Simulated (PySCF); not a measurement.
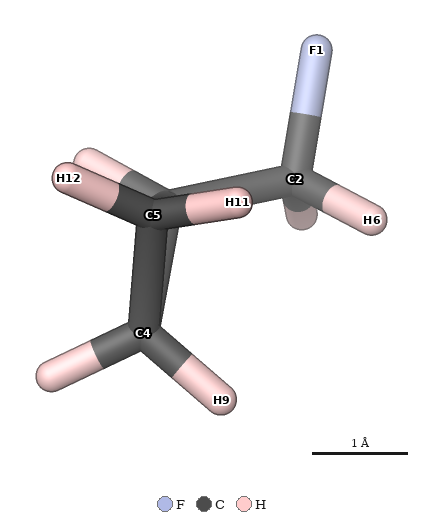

Fig. 1: The input geometry (stick view, seen at an oblique angle; atoms are numbered from 1 in the order of the input). Bond lengths as drawn: C–C 1.50 Å, C–F 1.38 Å and C–H 1.08 to 1.10 Å.

## Excited-state calculation, with input and output: C4H7F

System: C4H7F.
Method: TDDFT PBE0/def2-SVPD, vertical, gas phase, core orbitals frozen in the response (PySCF 2.14.0).

The geometry comes from this level: GFN2-xTB.

The input:
```
{"job": {"kind": "uv", "xc": "PBE0", "basis": "def2-SVPD", "nstates": 6, "ntriplets": 2}, "charge": 0, "multiplicity": 1}
F      2.279791     0.871819     0.000084
C      1.410423    -0.157757     0.288711
C      0.149419    -0.028917    -0.521237
C     -1.108539    -0.671040    -0.018881
C     -0.977245     0.819474    -0.010145
H      1.205038    -0.101586     1.362636
H      1.946949    -1.085420     0.056951
H      0.325898    -0.034621    -1.589409
H     -1.068071    -1.191891     0.925610
H     -1.768461    -1.128933    -0.739196
H     -0.845216     1.313495     0.940171
H     -1.548785     1.394690    -0.721322
```

The first line tells a small driver script what to run in PySCF; the rest is the geometry in Å.

Launch command:
```bash
OMP_NUM_THREADS=1 python <driver script> task.json out
```

What the program printed:
```
coarse grid: 9776 points
cycle   1  E = -255.9118277395  dE =  5.511e-01  |g| = 4.426e-01  |ddm| = 4.697e+00
cycle   2  E = -255.8877946160  dE =  2.403e-02  |g| = 6.014e-01  |ddm| = 1.066e+00
cycle   3  E = -255.9518919813  dE = -6.410e-02  |g| = 5.119e-02  |ddm| = 5.399e-01
cycle   4  E = -255.9522543172  dE = -3.623e-04  |g| = 2.669e-02  |ddm| = 8.386e-02
cycle   5  E = -255.9524179457  dE = -1.636e-04  |g| = 3.675e-03  |ddm| = 3.787e-02
cycle   6  E = -255.9524208015  dE = -2.856e-06  |g| = 8.728e-04  |ddm| = 8.624e-03
final grid: 94040 points
cycle   7  E = -255.9887731471  dE = -3.041e-05  |g| = 7.156e-03  |ddm| = 1.291e-01
cycle   8  E = -255.9887664072  dE =  6.740e-06  |g| = 9.218e-03  |ddm| = 1.997e-02
cycle   9  E = -255.9887857290  dE = -1.932e-05  |g| = 8.954e-04  |ddm| = 1.020e-02
cycle  10  E = -255.9887858693  dE = -1.404e-07  |g| = 1.773e-04  |ddm| = 1.081e-03
cycle  11  E = -255.9887858745  dE = -5.145e-09  |g| = 4.824e-05  |ddm| = 3.468e-04
cycle  12  E = -255.9887858750  dE = -5.041e-10  |g| = 1.464e-05  |ddm| = 9.557e-05
```

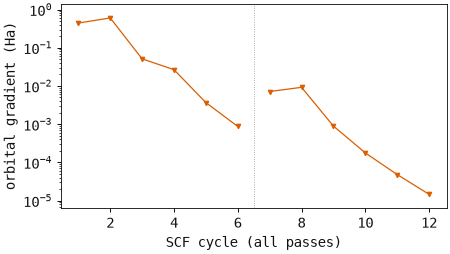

Fig. 2: Convergence of the self-consistent field: orbital gradient against the SCF cycle. The dotted line marks the change from a coarse to the final integration grid. The first 6 cycles use a coarse grid, the final grid takes over at cycle 7, and the field converges after 12 cycles in all.

```
converged SCF energy = -255.9887858750

Static polarisability (au): isotropic 47.544, principal 43.049 47.015 52.567

Singlet excitations
state   eV       nm        f      main configurations
  1   8.1922    151.3   0.01415   H->L 0.96
  2   8.4135    147.4   0.00113   H-1->L 0.95
  3   8.5304    145.3   0.01228   H->L+2 0.53, H->L+1 0.43
  4   8.6230    143.8   0.04192   H->L+1 0.54, H->L+2 0.44
  5   8.7859    141.1   0.00245   H-1->L+2 0.83, H-1->L+1 0.13
  6   8.8052    140.8   0.00861   H->L+3 0.89

Triplet excitations (Tamm-Dancoff, eV): 8.0279 8.2294
```

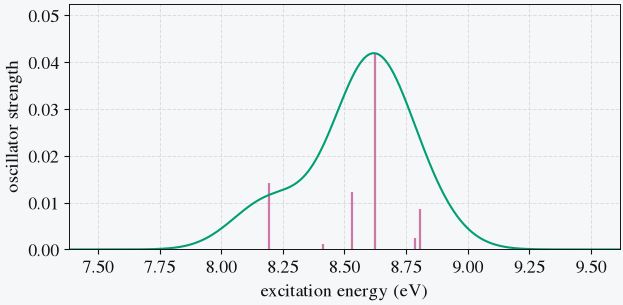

Fig. 3: Computed excitations as sticks (degenerate states added up, dark ones marked on the axis), with a Gaussian envelope of 0.35 eV full width at half maximum, scaled to the tallest. Of the 6 states the lowest lies at 8.19 eV (f = 0.014); the strongest line is at 8.62 eV, or 144 nm (f = 0.042).

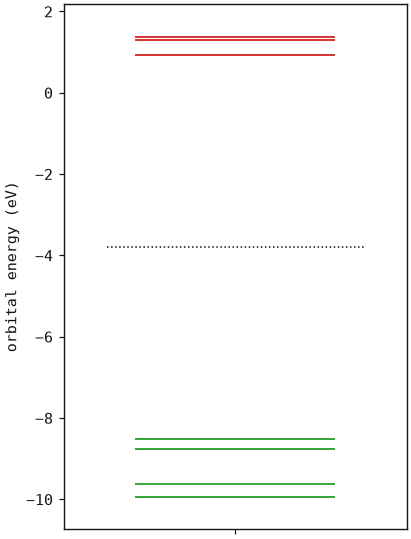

Fig. 4: Orbital energies near the frontier; the dotted line parts filled from empty levels, and levels within 0.02 eV of each other stand side by side. Highest filled −8.51 eV, lowest empty 0.92 eV, 9.43 eV apart.

Summary:

```csv
quantity,value
outcome,converged
total energy,−255.988786 hartree
HOMO,−8.51 eV
LUMO,0.92 eV
dipole moment,1.97 D
mean polarisability,47.54 a.u.
lowest singlet excitation,8.19 eV
hardware,"1 CPU thread, shared host"
wall time,16 s
peak memory,0.68 GiB
```

Hardware used: one thread of Intel Xeon Platinum 8488C. The machine was shared with other jobs.
